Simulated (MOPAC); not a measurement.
Geometry relaxation of C2H5FZn (charge +1) (part 1 of 2)

System: C2H5FZn, charge +1, multiplicity 2.
Method: PM6, unrestricted (MOPAC 23.2.5).

The geometry was optimised with PM6.

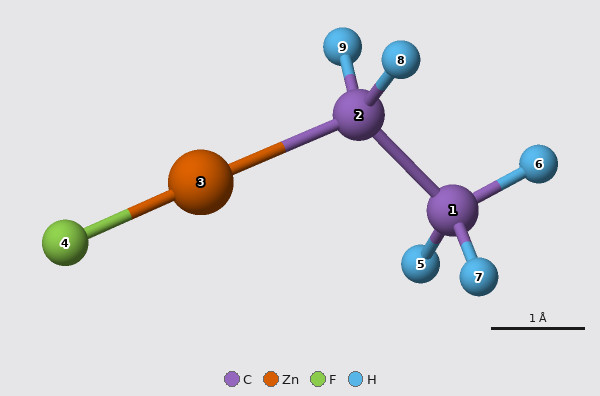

The structure as given in the input (ball-and-stick view, seen at a tilt; atoms are numbered from 1 in the order of the input). Sticks mark near contacts.

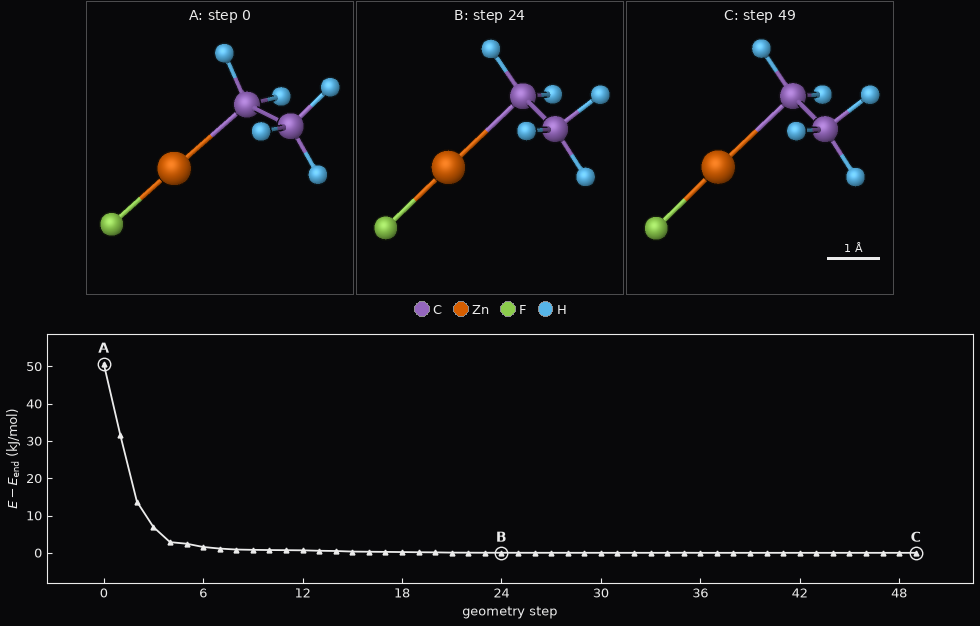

Frames of the relaxation (ball-and-stick view, seen at a tilt) above the curves, on which the letters mark them (steps are counted from 0).

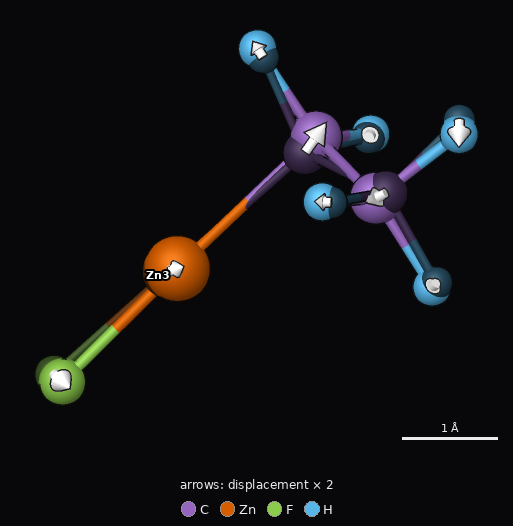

Start (faint) and end (solid) with the displacements as white arrows, magnified 2 times (ball-and-stick view, seen at a tilt). The two geometries are laid on each other by the best rigid fit. The largest move after the best rigid fit is that of C2, 0.20 Å. By element the largest moves are C 0.20 Å, F 0.18 Å, H 0.17 Å, Zn 0.10 Å. Among the contacts that change: C2–Zn3 1.950 → 2.056 Å, C1–C2 1.526 → 1.449 Å, C1–H6 1.101 → 1.159 Å, Zn3–F4 1.683 → 1.728 Å. Among the angles that change: C1–C2–Zn3 115.1° → 99.6°, C1–C2–H8 108.7° → 117.8°, H5–C1–H6 106.4° → 97.4°. The energy falls by 50.7 kJ/mol in 49 geometry steps. Largest force component: 3.6 eV/Å at the start, 0.00097 eV/Å at the end. (Atoms are counted from 1 in the order of the input.)

These pictures come from the run below.

### Input file (input.mop)
```
PM6 CHARGE=1 UHF DOUBLET CYCLES=300 GNORM=0.05 DISP AUX(PRECISION=6) THREADS=1
PM6 optimise

C -0.337391 1 1.079291 1 -0.043109 1
C -0.038940 1 -0.285054 1 0.572614 1
Zn 0.709251 1 -1.600639 1 -0.656277 1
F 1.353049 1 -2.719386 1 -1.735645 1
H -1.076114 1 1.034505 1 -0.854302 1
H -0.755274 1 1.753577 1 0.720894 1
H 0.556133 1 1.578014 1 -0.441473 1
H 0.655713 1 -0.144292 1 1.435952 1
H -0.978364 1 -0.688050 1 1.022864 1
```

Launch command:
```bash
mopac input.mop
```

### What the program printed
```
MOPAC v23.2.5
PM6 CALCULATION RESULTS

 *  PM6        - The PM6 Hamiltonian to be used
 *  DOUBLET    - SPIN STATE DEFINED AS A DOUBLET
 *  UHF        - UNRESTRICTED HARTREE-FOCK CALCULATION
 *
 *
 *
 *                 CHARGE ON SYSTEM = +1
 *
 *
 *
 *  THREADS=1  - MULTI-THREADING NOT USED
 *  CYCLES=    - DO A MAXIMUM OF 300 STEPS
 *  GNORM      - EXIT WHEN GRADIENT NORM DROPS BELOW 0.050
 *  AUX        - OUTPUT AUXILIARY INFORMATION
 *  DISP       - PRINT DISPERSION AND HYDROGEN BOND ENERGIES
PM6 CHARGE=1 UHF DOUBLET CYCLES=300 GNORM=0.05 DISP AUX(PRECISION=6) THREADS=1
 PM6 optimise

   ATOM   CHEMICAL          X               Y               Z
  NUMBER   SYMBOL      (ANGSTROMS)     (ANGSTROMS)     (ANGSTROMS)

     1       C         -0.33739100  *   1.07929100  *  -0.04310900  *
     2       C         -0.03894000  *  -0.28505400  *   0.57261400  *
     3      Zn          0.70925100  *  -1.60063900  *  -0.65627700  *
     4       F          1.35304900  *  -2.71938600  *  -1.73564500  *
     5       H         -1.07611400  *   1.03450500  *  -0.85430200  *
     6       H         -0.75527400  *   1.75357700  *   0.72089400  *
     7       H          0.55613300  *   1.57801400  *  -0.44147300  *
     8       H          0.65571300  *  -0.14429200  *   1.43595200  *
     9       H         -0.97836400  *  -0.68805000  *   1.02286400  *

          CARTESIAN COORDINATES

    NO.       ATOM           X           Y           Z

     1         C         -0.3374      1.0793     -0.0431
     2         C         -0.0389     -0.2851      0.5726
     3        Zn          0.7093     -1.6006     -0.6563
     4         F          1.3530     -2.7194     -1.7356
     5         H         -1.0761      1.0345     -0.8543
     6         H         -0.7553      1.7536      0.7209
     7         H          0.5561      1.5780     -0.4415
     8         H          0.6557     -0.1443      1.4360
     9         H         -0.9784     -0.6881      1.0229

           Empirical Formula: C2 H5 Zn F  =     9 atoms

      MOLECULAR POINT GROUP   :   Cs

 DOUBLET STATE CALCULATION

          UHF CALCULATION, NO. OF ALPHA ELECTRONS =   11
                           NO. OF BETA  ELECTRONS =   10

          Geometry optimization using EF

          DIAGONAL MATRIX USED AS START HESSIAN

 CYCLE:     1 TIME:   0.008 TIME LEFT:  2.00D  GRAD.:   134.347 HEAT:  182.1999
 CYCLE:     2 TIME:   0.000 TIME LEFT:  2.00D  GRAD.:   158.553 HEAT:  177.6275
 CYCLE:     3 TIME:   0.000 TIME LEFT:  2.00D  GRAD.:    75.709 HEAT:  173.3652
 CYCLE:     4 TIME:   0.000 TIME LEFT:  2.00D  GRAD.:    42.683 HEAT:  171.7318
 CYCLE:     5 TIME:   0.008 TIME LEFT:  2.00D  GRAD.:    11.390 HEAT:  170.7681
 CYCLE:     6 TIME:   0.000 TIME LEFT:  2.00D  GRAD.:    15.403 HEAT:  170.6676
 CYCLE:     7 TIME:   0.000 TIME LEFT:  2.00D  GRAD.:     7.491 HEAT:  170.4579
 CYCLE:     8 TIME:   0.000 TIME LEFT:  2.00D  GRAD.:     5.085 HEAT:  170.3553
 CYCLE:     9 TIME:   0.000 TIME LEFT:  2.00D  GRAD.:     5.033 HEAT:  170.2939
 CYCLE:    10 TIME:   0.000 TIME LEFT:  2.00D  GRAD.:     3.789 HEAT:  170.2739
 CYCLE:    11 TIME:   0.000 TIME LEFT:  2.00D  GRAD.:     2.788 HEAT:  170.2613
 CYCLE:    12 TIME:   0.008 TIME LEFT:  2.00D  GRAD.:     1.671 HEAT:  170.2532
 CYCLE:    13 TIME:   0.000 TIME LEFT:  2.00D  GRAD.:     1.789 HEAT:  170.2437
 CYCLE:    14 TIME:   0.000 TIME LEFT:  2.00D  GRAD.:     4.316 HEAT:  170.2145
 CYCLE:    15 TIME:   0.000 TIME LEFT:  2.00D  GRAD.:     3.277 HEAT:  170.2005
 CYCLE:    16 TIME:   0.000 TIME LEFT:  2.00D  GRAD.:     4.396 HEAT:  170.1631
 CYCLE:    17 TIME:   0.000 TIME LEFT:  2.00D  GRAD.:     2.283 HEAT:  170.1525
 CYCLE:    18 TIME:   0.008 TIME LEFT:  2.00D  GRAD.:     3.936 HEAT:  170.1434
 CYCLE:    19 TIME:   0.000 TIME LEFT:  2.00D  GRAD.:     1.684 HEAT:  170.1321
 CYCLE:    20 TIME:   0.000 TIME LEFT:  2.00D  GRAD.:     1.420 HEAT:  170.1206
 CYCLE:    21 TIME:   0.000 TIME LEFT:  2.00D  GRAD.:     1.383 HEAT:  170.1129
 CYCLE:    22 TIME:   0.000 TIME LEFT:  2.00D  GRAD.:     2.029 HEAT:  170.0959
 CYCLE:    23 TIME:   0.000 TIME LEFT:  2.00D  GRAD.:     1.168 HEAT:  170.0925
 CYCLE:    24 TIME:   0.008 TIME LEFT:  2.00D  GRAD.:     0.807 HEAT:  170.0885
 CYCLE:    25 TIME:   0.000 TIME LEFT:  2.00D  GRAD.:     0.512 HEAT:  170.0872
 CYCLE:    26 TIME:   0.000 TIME LEFT:  2.00D  GRAD.:     0.880 HEAT:  170.0867
 CYCLE:    27 TIME:   0.000 TIME LEFT:  2.00D  GRAD.:     0.487 HEAT:  170.0857
 CYCLE:    28 TIME:   0.000 TIME LEFT:  2.00D  GRAD.:     0.365 HEAT:  170.0853
 CYCLE:    29 TIME:   0.008 TIME LEFT:  2.00D  GRAD.:     0.708 HEAT:  170.0852
 CYCLE:    30 TIME:   0.000 TIME LEFT:  2.00D  GRAD.:     0.306 HEAT:  170.0846
 CYCLE:    31 TIME:   0.000 TIME LEFT:  2.00D  GRAD.:     0.237 HEAT:  170.0844
 CYCLE:    32 TIME:   0.000 TIME LEFT:  2.00D  GRAD.:     0.231 HEAT:  170.0843
 CYCLE:    33 TIME:   0.000 TIME LEFT:  2.00D  GRAD.:     0.215 HEAT:  170.0840
 CYCLE:    34 TIME:   0.008 TIME LEFT:  2.00D  GRAD.:     0.160 HEAT:  170.0839
 CYCLE:    35 TIME:   0.000 TIME LEFT:  2.00D  GRAD.:     0.285 HEAT:  170.0834
 CYCLE:    36 TIME:   0.008 TIME LEFT:  2.00D  GRAD.:     3.286 HEAT:  170.0874
 CYCLE:    37 TIME:   0.000 TIME LEFT:  2.00D  GRAD.:     0.197 HEAT:  170.0833
 CYCLE:    38 TIME:   0.000 TIME LEFT:  2.00D  GRAD.:     0.155 HEAT:  170.0833
 CYCLE:    39 TIME:   0.000 TIME LEFT:  2.00D  GRAD.:     0.137 HEAT:  170.0833
 CYCLE:    40 TIME:   0.008 TIME LEFT:  2.00D  GRAD.:     0.125 HEAT:  170.0832
 CYCLE:    41 TIME:   0.000 TIME LEFT:  2.00D  GRAD.:     0.117 HEAT:  170.0832
 CYCLE:    42 TIME:   0.000 TIME LEFT:  2.00D  GRAD.:     0.106 HEAT:  170.0832
 CYCLE:    43 TIME:   0.008 TIME LEFT:  2.00D  GRAD.:     0.104 HEAT:  170.0832
 CYCLE:    44 TIME:   0.000 TIME LEFT:  2.00D  GRAD.:     0.091 HEAT:  170.0831
 CYCLE:    45 TIME:   0.000 TIME LEFT:  2.00D  GRAD.:     0.078 HEAT:  170.0831
 CYCLE:    46 TIME:   0.000 TIME LEFT:  2.00D  GRAD.:     0.086 HEAT:  170.0830
 CYCLE:    47 TIME:   0.000 TIME LEFT:  2.00D  GRAD.:     0.064 HEAT:  170.0830
 CYCLE:    48 TIME:   0.000 TIME LEFT:  2.00D  GRAD.:     0.053 HEAT:  170.0830
 CYCLE:    49 TIME:   0.008 TIME LEFT:  2.00D  GRAD.:     0.055 HEAT:  170.0829
 CYCLE:    50 TIME:   0.000 TIME LEFT:  2.00D  GRAD.:     0.049 HEAT:  170.0829

     GRADIENT =  0.04903 IS LESS THAN CUTOFF =  0.05000

 -------------------------------------------------------------------------------
 PM6 CHARGE=1 UHF DOUBLET CYCLES=300 GNORM=0.05 DISP AUX(PRECISION=6) THREADS=1
 PM6 optimise

     GEOMETRY OPTIMISED USING EIGENVECTOR FOLLOWING (EF).
     SCF FIELD WAS ACHIEVED

                              PM6 CALCULATION

          FINAL HEAT OF FORMATION =        170.08292 KCAL/MOL =     711.62692 KJ/MOL

          TOTAL ENERGY            =     -18519.53195 KCAL/MOL = ELECTRONIC ENERGY + CORE-CORE REPULSION
          ENERGY OF ATOMS         =      18689.61487 KCAL/MOL
                              SUM =        170.08292 KCAL/MOL
          DISPERSION ENERGY       =          0.00000 KCAL/MOL
                              SUM =        170.08292 KCAL/MOL = FINAL HEAT OF FORMATION

          TOTAL ENERGY            =       -803.08291 EV
          ELECTRONIC ENERGY       =      -1854.07799 EV
          CORE-CORE REPULSION     =       1050.99508 EV
          COSMO AREA              =        108.82 SQUARE ANGSTROMS
          COSMO VOLUME            =         85.76 CUBIC ANGSTROMS

          GRADIENT NORM           =          0.04903          =       0.01634 PER ATOM
          IONIZATION POTENTIAL    =         16.740352 EV
          ALPHA SOMO LUMO (EV)    =        -16.740 -5.878
          BETA  SOMO LUMO (EV)    =        -17.347 -9.366
          NO. OF ALPHA ELECTRONS  =         11
          NO. OF BETA  ELECTRONS  =         10
          MOLECULAR WEIGHT        =        113.4399         POINT GROUP:  Cs

          MOLECULAR DIMENSIONS (Angstroms)

            Atom       Atom       Distance
            H     6    F     4     5.39673
            H     5    H     8     3.15739
            H     7    H     9     3.01524

          SCF CALCULATIONS        =         52

          WALL-CLOCK TIME         =      0.086 SECONDS
          COMPUTATION TIME        =      0.075 SECONDS

   ATOM   CHEMICAL          X               Y               Z
  NUMBER   SYMBOL      (ANGSTROMS)     (ANGSTROMS)     (ANGSTROMS)

     1       C         -0.26244696  *   0.92647393  *  -0.13187560  *
     2       C         -0.09645444  *  -0.22592050  *   0.73038232  *
     3      Zn          0.68719150  *  -1.55899094  *  -0.62508774  *
     4       F          1.34180175  *  -2.64236151  *  -1.80078165  *
     5       H         -1.05251553  *   0.89239659  *  -0.92592461  *
     6       H         -0.72519445  *   1.77929089  *   0.50166179  *
     7       H          0.65301197  *   1.46849103  *  -0.48077761  *
     8       H          0.72132782  *  -0.18687649  *   1.50982389  *
     9       H         -1.02820502  *  -0.76598947  *   1.07254979  *

                             CARTESIAN COORDINATES

   1    C       -0.262446961     0.926473931    -0.131875603
   2    C       -0.096454438    -0.225920503     0.730382319
   3   Zn        0.687191496    -1.558990939    -0.625087735
   4    F        1.341801751    -2.642361508    -1.800781648
   5    H       -1.052515531     0.892396588    -0.925924612
   6    H       -0.725194448     1.779290894     0.501661791
   7    H        0.653011967     1.468491033    -0.480777606
   8    H        0.721327815    -0.186876486     1.509823887
   9    H       -1.028205020    -0.765989469     1.072549792

           Empirical Formula: C2 H5 Zn F  =     9 atoms

      MOLECULAR POINT GROUP   :   Cs
```
